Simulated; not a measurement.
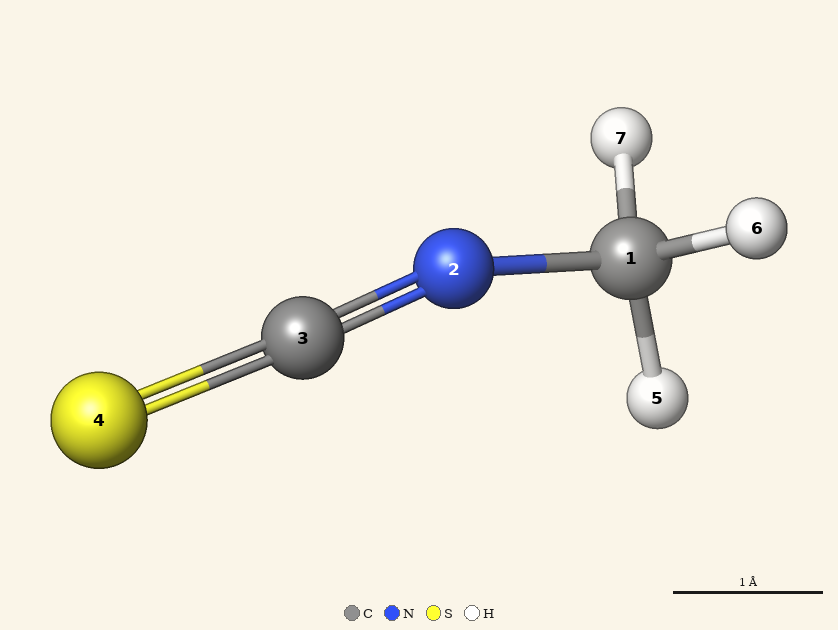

The view is orthographic, and the bar gives the scale. The computed structure is the end point of a PBE0-D4/def2-TZVP optimisation.

Give an XYZ file in the frame of the picture: x to the right, y up, z towards the viewer, origin at the mean of the atomic positions.

```xyz
7
C2H3NS
C    0.86   0.23  -0.42
N   -0.33   0.16   0.33
C   -1.35  -0.30   0.70
S   -2.72  -0.86   1.25
H    1.04  -0.71  -0.95
H    1.71   0.43   0.24
H    0.80   1.04  -1.15
```

The PBE0-D4/def2-TZVP relaxation behind this (7 atoms in its input) took 24 s of wall time on 2 threads of AMD EPYC 7R13. The host was shared, and the program was a development build.
